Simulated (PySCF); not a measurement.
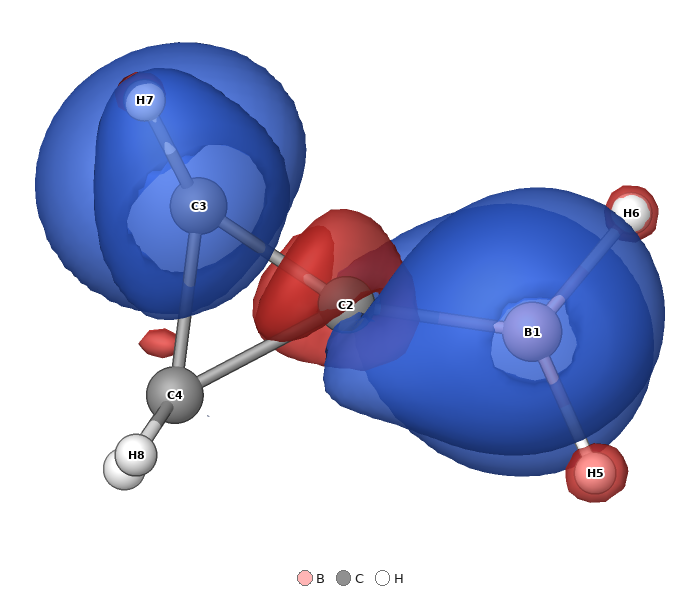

Figure 1: C$_{3}$H$_{5}$B (SMILES B[C-]1[CH]C1) (charge −1, doublet). Isosurfaces of the spin density (α minus β) at +0.015 (blue) and −0.015 e/Å³ (red), seen across its widest extent.

Geometry: GFN2-xTB.

Computed with UKS B3LYP, pcH-1 on B C H, non-relativistic, mean-field spin-orbit, GIAO in PySCF.

```xyz
9

B     1.6518    0.0752   -0.0300
C     0.1957    0.1982   -0.0148
C    -0.9938    0.9041    0.0311
C    -1.0961   -0.5675   -0.1722
H     2.2024   -0.9886   -0.1748
H     2.3697    1.0336    0.1156
H    -1.4879    1.5554    0.7393
H    -1.4119   -1.2552    0.6323
H    -1.4165   -0.9493   -1.1518
```

Q: Which atoms carry the spin?

A: The unpaired spin (1 electron) lies mostly on C3 (about 0.4), B1 (about 0.4) and C2 (about 0.1), in electrons by Hirshfeld's partition.

Time and hardware: the PySCF run behind this (9 atoms in its input) took 11 s of wall time on one thread of Arm Neoverse V1, with a peak memory of 0.52 GiB. The host was shared, so the time is rough.
